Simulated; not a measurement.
C2H4OSi (SMILES C=[Si]=CO)

Input file:

```
crystal:
  periodic: [false, false, false]
  atoms:
    - { symbol: C, position_ang: [-0.98791, 1.68559, -0.55874] }
    - { symbol: Si, position_ang: [0.01246, 0.4714, 0.21925] }
    - { symbol: C, position_ang: [1.02335, -0.98445, 0.42721] }
    - { symbol: O, position_ang: [0.43419, -2.27368, 0.48899] }
    - { symbol: H, position_ang: [-0.65422, 2.12961, -1.48589] }
    - { symbol: H, position_ang: [-1.58228, 2.34603, 0.05576] }
    - { symbol: H, position_ang: [1.8166, -0.94559, 1.17293] }
    - { symbol: H, position_ang: [0.67147, -2.6854, 1.32464] }
basis:
  gaussian: { orbitals: def2-SVP }
hamiltonian:
  xc: lda
relax:
  f_tol: 0.015
  max_steps: 40
output:
  orbitals: {}
```

Run with:

```sh
dft run input.yaml --threads 1 --pin off --max-ram 2048MiB --backend cpu --events-out ev --progress --plain --runs-dir out
```

The fields are those of the run's last geometry, not of the input's.

These are results of RKS LDA/def2-SVP, not measurements.

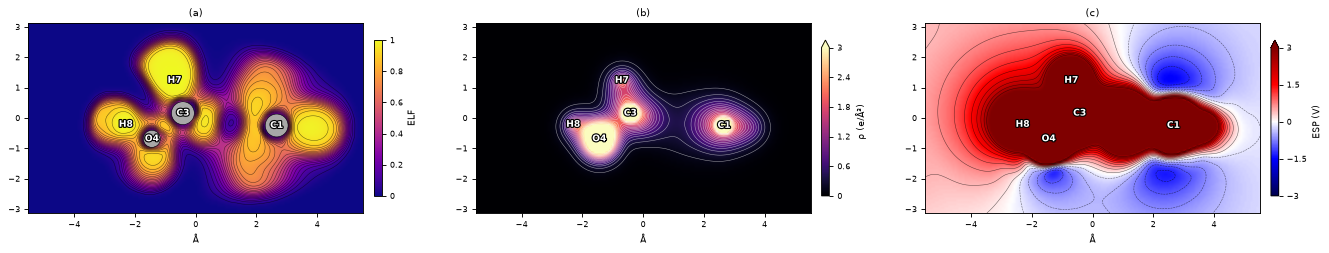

Figure 1. (a) electron localisation function; (b) total electron density; (c) electrostatic potential on the plane of atoms C3, O4 and H8. Grey discs cover the atomic cores in the ELF map.

Read the bonding off the picture.

Answer. The section cuts through C, O and H sites. C–O (1.33 Å): ρ is about 2.5 e/Å³ halfway; the ELF peaks at about 0.90 between the atoms; a polar covalent bond. O–H (0.98 Å): ρ at the midpoint is about 3.6 e/Å³; the ELF climbs to about 1 towards the hydrogen, as it does in any bond to H (a covalent bond by its length). C–H (1.12 Å): ρ is about 1.9 e/Å³ halfway; the ELF climbs to about 1 towards the hydrogen; an ordinary covalent bond to hydrogen. The ELF also peaks beside O4, away from the bonds: lone-pair regions. In this plane, outside the dense part of the molecule, the potential is most negative (−1.5 V) near C1.

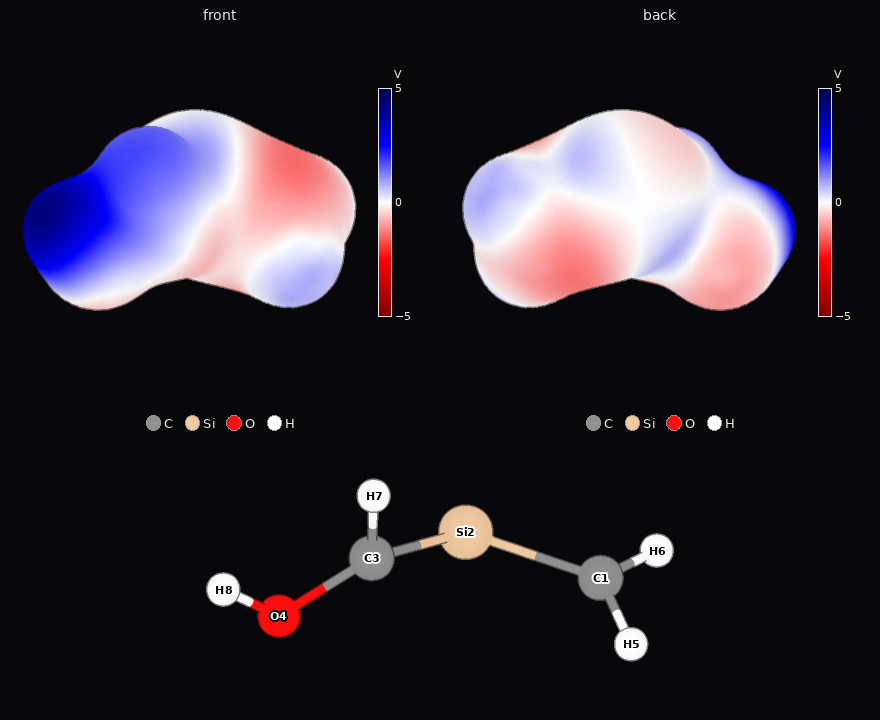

Figure 2. The electrostatic potential painted on the density surface at 0.004 e/bohr³, seen from the front and from behind; red is negative and blue positive. The bare structure is drawn below in the same view.

Describe the electrostatic potential map.

Answer. The most negative region (about −1.4 V) lies over C1 and Si2, the most positive (about +4.2 V) over H8.

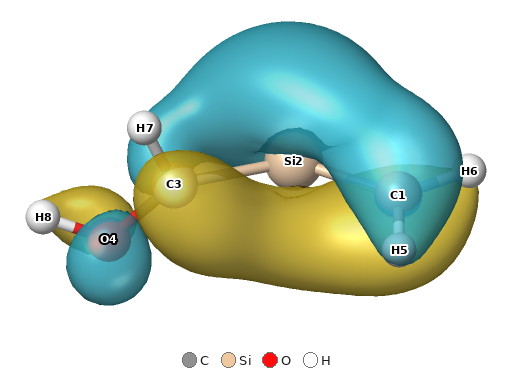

Figure 3. One frontier orbital at ±0.1 Å⁻³ᐟ² (yellow and cyan are the two phases), seen across its widest extent.

Which orbital is it: HOMO or LUMO?

Answer. The HOMO, at −5.11 eV. Its weight (Hirshfeld) is mainly on Si2 (about 45 %), C1 (about 25 %), C3 (about 15 %) and O4 (about 5 %).

Cost: the LDA/def2-SVP relaxation behind this (8 atoms in its input) took 42 s of wall time on one thread of Arm Neoverse N1, with a peak memory of 0.13 GiB. The host was shared with other jobs. The program was a development build.
